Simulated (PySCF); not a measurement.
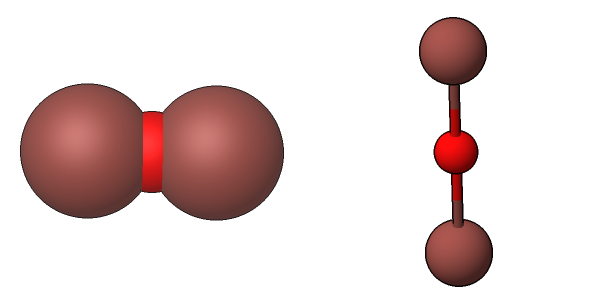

The same structure drawn twice, from different directions. Colours: oxygen red, thallium brown.

Computed geometry: PBE/def2-TZVP with core potentials optimisation.

Describe the molecule.

The molecule is Tl₂O. The point group is D∞h. All atoms lie on one line. Coordination: 1 O linear.

More results for the same structure follow; atom numbers are the same in all pictures, views and colours differ.

### Electronic properties

Properties computed with RKS-based PBE, O def2-TZVP, Tl def2-TZVP with ECP60; scalar-relativistic core potentials; density fitting (PySCF 2.14.0).

Predict the main results.

- HOMO energy (Kohn–Sham orbital): −4.92 eV
- LUMO energy (Kohn–Sham orbital): −1.65 eV
- HOMO–LUMO gap: 3.27 eV
- mean static polarisability: 101.3 bohr³
- harmonic zero-point energy: 5.2 kJ/mol

### Vibrations

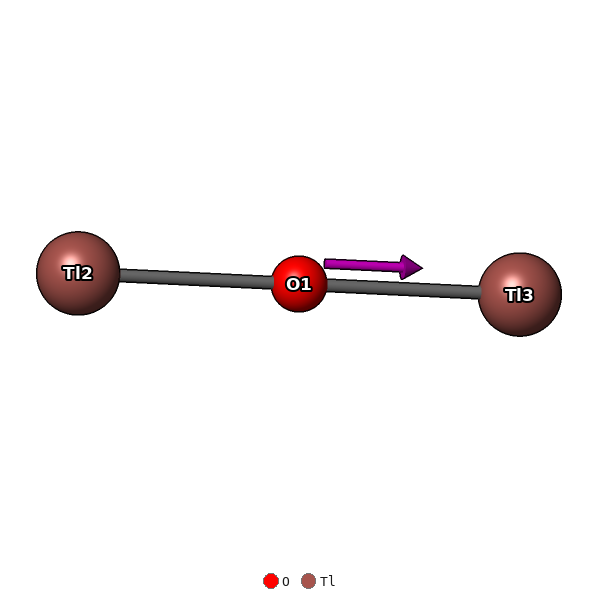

The arrows show one normal mode. Harmonic vibrations computed with RKS-based PBE, O def2-TZVP, Tl def2-TZVP with ECP60; scalar-relativistic core potentials; density fitting (PySCF 2.14.0) at a stationary point of the same level.

What kind of motion is it?

Mostly out-of-phase stretching of 2 Tl–O bonds.

At what wavenumber does it lie?

641 cm⁻¹, symmetry σu+ in D∞h, infrared intensity 650 km/mol; it is mode 4 of 4 counted from the lowest.

### Bond orders

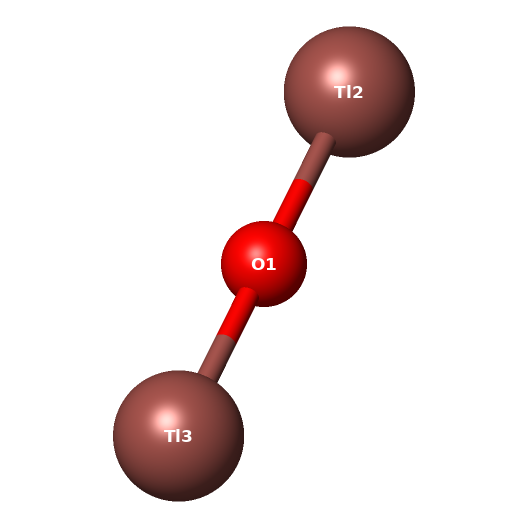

Every bond is drawn as one stick. Level of theory: PBE/def2-TZVP, core potentials on Tl (PySCF 2.14.0).

List the Mayer bond orders of O1–Tl2 (one bond of each equivalent set).

```csv
bond,Mayer order,length (Å)
O1–Tl2,1.00,2.124
```

Run time: the PySCF run behind this (3 atoms in its input) needed 32 s (wall time) on 4 threads of Arm Neoverse V1. The host was shared, so the time is rough.
